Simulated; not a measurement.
# Rh/BeO/FePt, plane by plane

A film of BeO between Rh and FePt, with empty space beyond the electrodes. The picture shows the structure after relaxing the atoms with PBE.

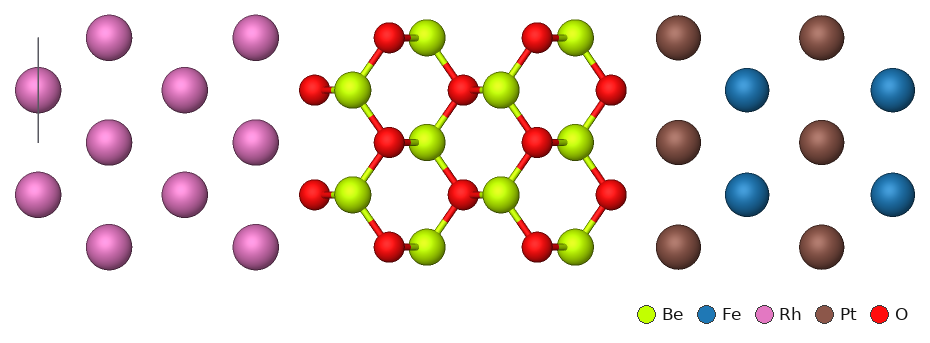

BeO has the zinc-blende structure here. Left to right the picture shows four planes of Rh, nine planes that each hold Be or O, and four planes of FePt. From its first to its last plane the BeO film measures 7.66 Å. Next to it the electrodes' nearest planes stand 1.52 Å away on the left and 1.74 Å on the right. To share one net in the plane, the materials are stretched (+) or compressed (−) along the interface: Rh by −0.1 %, BeO by +0.1 % and FePt by −0.9 %.

```
plane  atoms  distance to the next (Å)
    1   1 Rh                      1.83
    2   1 Rh                      1.96
    3   1 Rh                      1.84
    4   1 Rh                      1.52
    5    1 O                      0.99
    6   1 Be                      0.94
    7    1 O                      0.97
    8   1 Be                      0.94
    9    1 O                      0.98
   10   1 Be                      0.94
   11    1 O                      0.99
   12   1 Be                      0.93
   13    1 O                      1.74
   14   1 Pt                      1.78
   15   1 Fe                      1.93
   16   1 Pt                      1.84
   17   1 Fe
```

Run time: 9.2 min on 4 threads of Intel Xeon Platinum 8259CL at 2.50GHz (Skylake/Cascade Lake), shared host (relaxation of atoms, PBE, spin-polarised, Be4Fe2Pt2Rh4O5, 17 atoms, k-mesh 8×8×1, cutoff 420 eV).
